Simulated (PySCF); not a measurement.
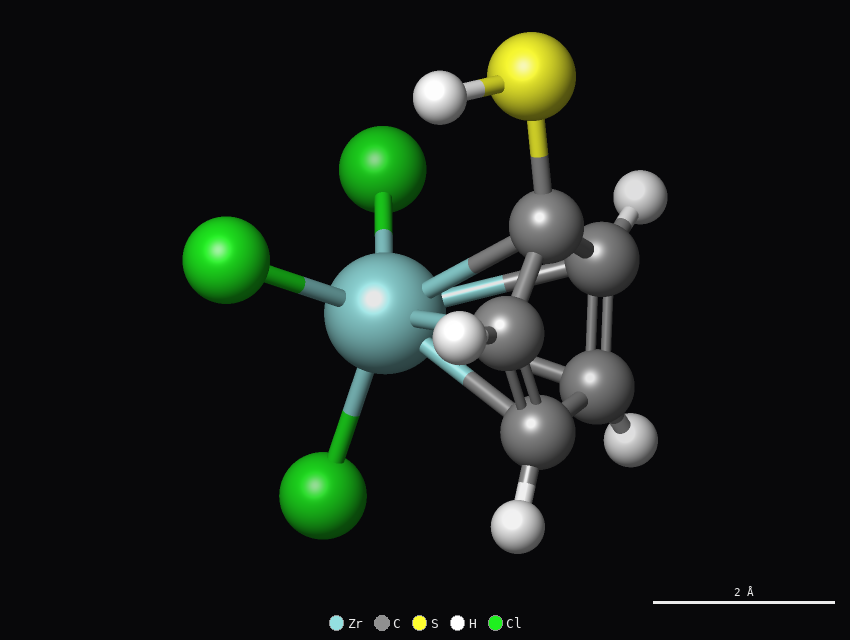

The picture shows a molecular structure as a ball-and-stick model.

Charge 0, singlet. The geometry was computed by an optimisation with PBE0-D3(BJ)/def2-SVP. No frequency run is at hand to confirm it as a minimum.

Describe the molecule.

The molecule is C₅H₅Cl₃SZr. As SMILES it reads `S[c-]12->[Zr+]345([Cl])([Cl])([Cl])<-[cH]([cH]->3[cH]->41)[cH]->52`. Among its groups: thiol. The point group is C1. Coordination, clear cases only: 1 S bent.

The PBE0-D3(BJ)/def2-SVP geometry optimisation behind this (15 atoms in its input) took 9 min (wall time) on one thread of Arm Neoverse V1, with a peak memory of 1.1 GiB. The host was shared with other jobs.
